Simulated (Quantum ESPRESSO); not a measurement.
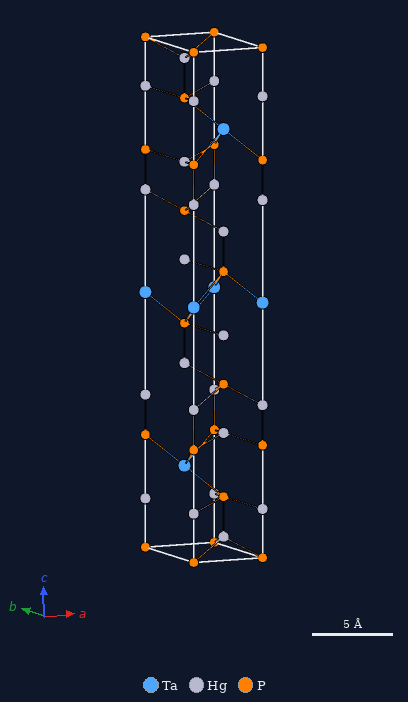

*The input geometry (ball-and-stick view of the cell 3 times as large as that of the calculation, set on its symmetry axes, seen at an oblique angle). An atom can appear more than once, as a periodic image.*

**TaHg4P3: projected density-of-states run (part 1 of 2)**

- system: TaHg4P3 (R-3m, 8 atoms in the cell)
- method: Kohn-Sham DFT of a periodic cell, PW91, SSSP 1.3 efficiency PBE, no spin polarisation (Quantum ESPRESSO 7.5)

The structure was made by swapping elements on the sites of another compound; it need not be a known phase.

The program's output:
```
This program is part of the open-source Quantum ESPRESSO suite
     for quantum simulation of materials; please cite
         "P. Giannozzi et al., J. Phys.:Condens. Matter 21 395502 (2009);
         "P. Giannozzi et al., J. Phys.:Condens. Matter 29 465901 (2017);
         "P. Giannozzi et al., J. Chem. Phys. 152 154105 (2020);
          URL
     in publications or presentations arising from this work. More details at

     IMPORTANT: XC functional enforced from input :
     Exchange-correlation= PW91
                           (   1   4   2   2   0   0   0)
     Any further DFT definition will be discarded
     Please, verify this is what you really want

     Message from routine setup:
     using ibrav=0 with symmetry is DISCOURAGED, use correct ibrav instead

     G-vector sticks info
     --------------------
     sticks:   dense  smooth     PW     G-vecs:    dense   smooth      PW
     Sum        6219    3397    979               199563    80559   12445

     Using Slab Decomposition

     bravais-lattice index     =            0
     lattice parameter (alat)  =      21.6462  a.u.
     unit-cell volume          =    1280.6910 (a.u.)^3
     number of atoms/cell      =            8
     number of atomic types    =            3
     number of electrons       =       108.00
     number of Kohn-Sham states=           69
     kinetic-energy cutoff     =      60.0000  Ry
     charge density cutoff     =     440.0000  Ry
     scf convergence threshold =      1.6E-09
     mixing beta               =       0.5000
     number of iterations used =            8  plain     mixing
     Exchange-correlation= PW91
                           (   1   4   2   2   0   0   0)

     celldm(1)=  21.646161  celldm(2)=   0.000000  celldm(3)=   0.000000
     celldm(4)=   0.000000  celldm(5)=   0.000000  celldm(6)=   0.000000

     crystal axes: (cart. coord. in units of alat)
               a(1) = (   0.193379   0.111647   0.974751 )
               a(2) = (  -0.193379   0.111647   0.974751 )
               a(3) = (   0.000000  -0.223295   0.974751 )

     reciprocal axes: (cart. coord. in units 2 pi/alat)
               b(1) = (  2.585600  1.492797  0.341968 )
               b(2) = ( -2.585600  1.492797  0.341968 )
               b(3) = ( -0.000000 -2.985594  0.341968 )

     PseudoPot. # 1 for Ta read from file:
     Ta_pbe_v1.uspp.F.UPF
     Pseudo is Ultrasoft + core correction, Zval = 13.0
     Generated by new atomic code, or converted to UPF format
     Using radial grid of  921 points,  7 beta functions with:
                l(1) =   0
                l(2) =   0
                l(3) =   1
                l(4) =   1
                l(5) =   2
                l(6) =   2
                l(7) =   3
     Q(r) pseudized with  6 coefficients,  rinner =    1.300   1.300   1.300
                                                       1.300   1.300   1.300
                                                       1.300

     PseudoPot. # 2 for Hg read from file:
     Hg_ONCV_PBE-1.0.oncvpsp.upf
     Pseudo is Norm-conserving, Zval = 20.0
     Generated using ONCVPSP code by D. R. Hamann
     Using radial grid of 1262 points,  8 beta functions with:
                l(1) =   0
                l(2) =   0
                l(3) =   1
                l(4) =   1
                l(5) =   2
                l(6) =   2
                l(7) =   3
                l(8) =   3

     PseudoPot. # 3 for P  read from file:
     P.pbe-n-rrkjus_psl.1.0.0.UPF
     Pseudo is Ultrasoft + core correction, Zval =  5.0
     Generated using "atomic" code by A. Dal Corso  v.5.1
     Using radial grid of 1147 points,  6 beta functions with:
                l(1) =   0
                l(2) =   0
                l(3) =   1
                l(4) =   1
                l(5) =   2
                l(6) =   2
     Q(r) pseudized with 0 coefficients

     atomic species   valence    mass     pseudopotential
     Ta               13.00   180.94790     Ta( 1.00)
     Hg               20.00   200.59200     Hg( 1.00)
     P                 5.00    30.97380     P ( 1.00)

     12 Sym. Ops., with inversion, found

   Cartesian axes

     site n.     atom                  positions (alat units)
         1        Ta     tau(   1) = (   0.0000000   0.0000000   1.4621265  )
         2        Hg     tau(   2) = (   0.0000000   0.0000000   0.2797925  )
         3        Hg     tau(   3) = (   0.0000000   0.0000000   2.6444605  )
         4        Hg     tau(   4) = (   0.0000000   0.0000000   0.8745856  )
         5        Hg     tau(   5) = (   0.0000000   0.0000000   2.0496674  )
         6        P      tau(   6) = (   0.0000000   0.0000000   0.6448855  )
         7        P      tau(   7) = (   0.0000000   0.0000000   2.2793675  )
         8        P      tau(   8) = (   0.0000000   0.0000000   0.0000000  )

     number of k points=     6  Marzari-Vanderbilt smearing, width (Ry)=  0.0147
                       cart. coord. in units 2pi/alat
        k(    1) = (   0.0000000   0.0000000   0.0000000), wk =   0.0740741
        k(    2) = (  -0.0000000  -0.9951979   0.1139892), wk =   0.4444444
        k(    3) = (  -0.8618666  -0.4975989   0.2279784), wk =   0.4444444
        k(    4) = (  -0.8618666   1.4927968  -0.0000000), wk =   0.4444444
        k(    5) = (   0.0000000  -0.0000000   0.3419677), wk =   0.1481481
        k(    6) = (   0.0000000   1.9903957   0.1139892), wk =   0.4444444

     Dense  grid:   199563 G-vectors     FFT dimensions: ( 150, 150, 150)

     Smooth grid:    80559 G-vectors     FFT dimensions: ( 108, 108, 108)

     Initial potential from superposition of free atoms

     starting charge     107.9981, renormalised to     108.0000

     negative rho (up, down):  9.521E-02 0.000E+00
     Starting wfcs are   65 randomized atomic wfcs +    4 random wfcs

     Self-consistent Calculation

     iteration #  1     ecut=    60.00 Ry     beta= 0.50
     Davidson diagonalization with overlap
     ethr =  1.00E-02,  avg # of iterations =  5.3

     Threshold (ethr) on eigenvalues was too large:
     Diagonalizing with lowered threshold

     Davidson diagonalization with overlap
     ethr =  6.19E-04,  avg # of iterations =  3.0

     negative rho (up, down):  9.626E-02 0.000E+00

     total energy              =   -1424.52028817 Ry
     estimated scf accuracy    <       0.66477110 Ry

     iteration #  2     ecut=    60.00 Ry     beta= 0.50
     Davidson diagonalization with overlap
     ethr =  6.16E-04,  avg # of iterations =  4.8

     negative rho (up, down):  9.644E-02 0.000E+00

     total energy              =   -1423.60730111 Ry
     estimated scf accuracy    <      23.27506890 Ry

     iteration #  3     ecut=    60.00 Ry     beta= 0.50
     Davidson diagonalization with overlap
     ethr =  6.16E-04,  avg # of iterations =  6.0

     negative rho (up, down):  9.698E-02 0.000E+00

     total energy              =   -1424.77232725 Ry
     estimated scf accuracy    <       1.26080484 Ry

     iteration #  4     ecut=    60.00 Ry     beta= 0.50
     Davidson diagonalization with overlap
     ethr =  6.16E-04,  avg # of iterations =  1.7

     negative rho (up, down):  9.727E-02 0.000E+00

     total energy              =   -1424.82097543 Ry
     estimated scf accuracy    <       0.05036620 Ry

     iteration #  5     ecut=    60.00 Ry     beta= 0.50
     Davidson diagonalization with overlap
     ethr =  4.66E-05,  avg # of iterations =  4.7

     negative rho (up, down):  9.764E-02 0.000E+00

     total energy              =   -1424.82254102 Ry
     estimated scf accuracy    <       0.00779718 Ry

     iteration #  6     ecut=    60.00 Ry     beta= 0.50
     Davidson diagonalization with overlap
     ethr =  7.22E-06,  avg # of iterations =  8.0

     negative rho (up, down):  9.781E-02 0.000E+00

     total energy              =   -1424.82295826 Ry
     estimated scf accuracy    <       0.01196951 Ry

     iteration #  7     ecut=    60.00 Ry     beta= 0.50
     Davidson diagonalization with overlap
     ethr =  7.22E-06,  avg # of iterations =  2.0

     negative rho (up, down):  9.784E-02 0.000E+00

     total energy              =   -1424.82388080 Ry
     estimated scf accuracy    <       0.00046705 Ry

     iteration #  8     ecut=    60.00 Ry     beta= 0.50
     Davidson diagonalization with overlap
     ethr =  4.32E-07,  avg # of iterations =  3.0

     negative rho (up, down):  9.788E-02 0.000E+00

     total energy              =   -1424.82393476 Ry
     estimated scf accuracy    <       0.00003101 Ry

     iteration #  9     ecut=    60.00 Ry     beta= 0.50
     Davidson diagonalization with overlap
     ethr =  2.87E-08,  avg # of iterations =  4.0

     negative rho (up, down):  9.789E-02 0.000E+00

     total energy              =   -1424.82394496 Ry
     estimated scf accuracy    <       0.00003484 Ry

     iteration # 10     ecut=    60.00 Ry     beta= 0.50
     Davidson diagonalization with overlap
     ethr =  2.87E-08,  avg # of iterations =  1.3

     negative rho (up, down):  9.789E-02 0.000E+00

     total energy              =   -1424.82394539 Ry
     estimated scf accuracy    <       0.00000287 Ry

     iteration # 11     ecut=    60.00 Ry     beta= 0.50
     Davidson diagonalization with overlap
     ethr =  2.65E-09,  avg # of iterations =  2.3

     negative rho (up, down):  9.789E-02 0.000E+00

     total energy              =   -1424.82394591 Ry
     estimated scf accuracy    <       0.00000025 Ry

     iteration # 12     ecut=    60.00 Ry     beta= 0.50
     Davidson diagonalization with overlap
     ethr =  2.27E-10,  avg # of iterations =  4.0

     negative rho (up, down):  9.789E-02 0.000E+00

     total energy              =   -1424.82394597 Ry
     estimated scf accuracy    <       0.00000003 Ry

     iteration # 13     ecut=    60.00 Ry     beta= 0.50
     Davidson diagonalization with overlap
     ethr =  2.81E-11,  avg # of iterations =  2.7

     negative rho (up, down):  9.789E-02 0.000E+00

     total energy              =   -1424.82394597 Ry
     estimated scf accuracy    <          3.1E-09 Ry

     iteration # 14     ecut=    60.00 Ry     beta= 0.50
     Davidson diagonalization with overlap
     ethr =  2.83E-12,  avg # of iterations =  4.0

     negative rho (up, down):  9.789E-02 0.000E+00

     End of self-consistent calculation

          k = 0.0000 0.0000 0.0000 ( 10085 PWs)   bands (ev):

  -104.2327-104.2327-103.8056-103.8054 -58.5507 -52.6215 -52.6215 -52.6215
   -52.6215 -52.5595 -52.5595 -52.2113 -52.2069 -52.1595 -52.1595 -52.1570
   -52.1570 -24.9315 -24.9315 -24.7468  -0.7836  -0.4056   0.2995   3.2860
     3.2860   3.3126   3.3126   3.6887   3.7549   3.7549   3.7729   3.7972
     3.7972   4.0900   4.0900   4.3559   4.4592   4.4592   4.4968   4.6048
     4.6048   4.9439   4.9439   5.9801   6.6714   9.1562   9.1562   9.6414
     9.9019  10.0886  10.4071  10.4071  10.8718  10.8718  10.9236  11.1780
    11.1780  11.3153  12.3916  12.3916  14.3298  14.7232  14.7374  14.7374
    15.1376  15.1376  15.4092  15.8407  16.9759

          k =-0.0000-0.9952 0.1140 ( 10056 PWs)   bands (ev):

  -104.2327-104.2327-103.8056-103.8055 -58.5507 -52.6217 -52.6217 -52.6215
   -52.6215 -52.5594 -52.5594 -52.2104 -52.2079 -52.1597 -52.1592 -52.1575
   -52.1568 -24.9369 -24.9329 -24.7460  -0.2261  -0.0674   0.6518   3.3455
     3.4742   3.5444   3.6109   3.6251   3.7262   3.7895   3.8472   3.8555
     4.1154   4.1351   4.2234   4.3682   4.4205   4.4293   4.4818   4.5420
     4.5892   4.7447   4.9113   6.0875   6.4845   6.7724   7.2211   8.3892
     8.5260   9.0557   9.5535  10.1333  10.3276  10.6665  11.4051  11.4851
    11.8284  12.1587  12.4929  12.8292  13.8898  14.0529  14.9609  15.5459
    15.6301  15.9141  16.4797  17.1521  17.6369

          k =-0.8619-0.4976 0.2280 ( 10046 PWs)   bands (ev):
```

Cost: the Quantum ESPRESSO run behind this (8 atoms in its input) took 17 min of wall time on one thread of Intel Xeon 6975P-C (Granite Rapids). The host was shared with other jobs.
